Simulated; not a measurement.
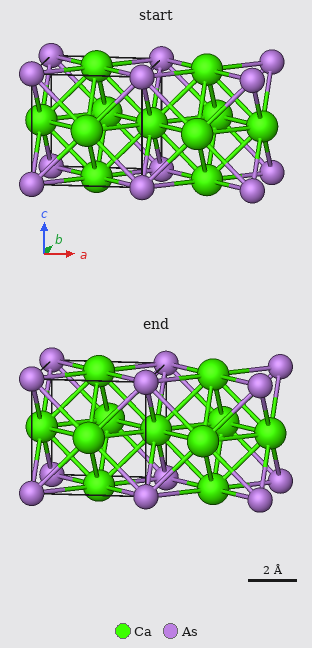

The structure of a crystal of Ca$_{3}$As (built on the Cu3Au (L1_2)_221 type) before (top) and after (bottom) a relaxation, at one scale.

A ball-and-stick model of the cell of the calculation, repeated 2 × 1 × 1 with one cell outlined, seen slightly off an axis.

Case: Cu3Au (L1_2) type (Pm-3m, No. 221).

Method: DFT PBE, scalar-relativistic, plane waves, PAW. Settings: plane-wave cutoff 420 eV; k-point mesh 10 × 10 × 10; occupations gaussian; smearing width 0.1 eV; no spin polarisation; cell and atoms relaxed; force threshold 0.01 eV/Å; at most 80 steps.

Question: Summarise the run.

Answer: No atom moves by more than 0.005 Å relative to the cell. Cell: a = b = c 4.688 → 4.854 Å (+3.5 %). Volume +11.0 %. Among the contacts that change: Ca–Ca 3.315 → 3.432 Å, As–Ca 3.315 → 3.432 Å. The space group stays Pm-3m (No. 221). After 3 accepted moves (4 points after the start) the energy has fallen by 29.6 meV per atom. All forces vanish by symmetry, so only the cell relaxes. Pressure: 3.66 GPa at the start and 0.01 GPa at the end. The SCF was repeated once at an unchanged geometry on a basis and grid sized afresh for the cell, which shifted the energy by 0.2 meV per atom at most. Cost: 24 s on 1 thread of Intel(R) Xeon(R) 6975P-C (Granite Rapids), on a shared host, peak memory 0.52 GiB.
